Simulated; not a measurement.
```xyz
9
charge 0, multiplicity 1
Al   -0.3948   -0.2750    0.4607
Cl    1.0776   -1.0891    1.7772
C     0.0453   -0.0348   -1.4014
F    -1.9380   -0.5971    0.9986
H     0.7075    0.6266    1.9961
F     0.0896    1.3110    1.5256
H     0.3496    1.0056   -1.6029
H    -0.8166   -0.2605   -2.0490
H     0.8798   -0.6865   -1.7049
```

Geometry: start.

Describe the molecule in this file.

Formula CH₄AlClF₂. Coordination, clear cases only: 1 C tetrahedral; 1 F bent.

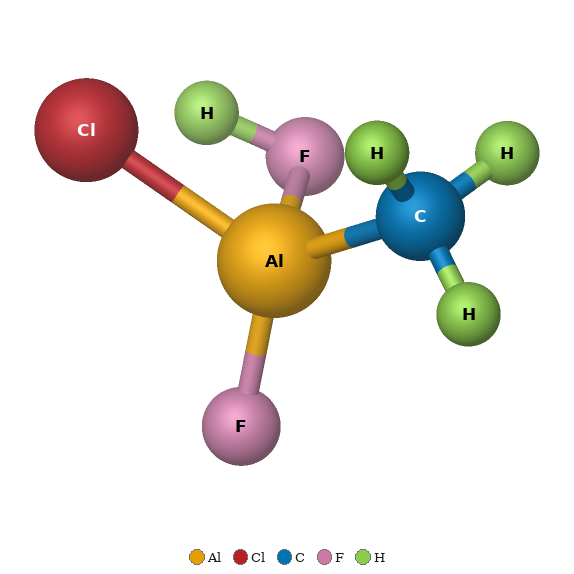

(Drawn from a calculation with the program.)

The PBE0-D4/def2-SVP run behind this (9 atoms in its input) took 91 s (wall time) on 4 threads of Intel Xeon at 2.5 GHz. The host was shared, so the time is rough. The program was a development build.
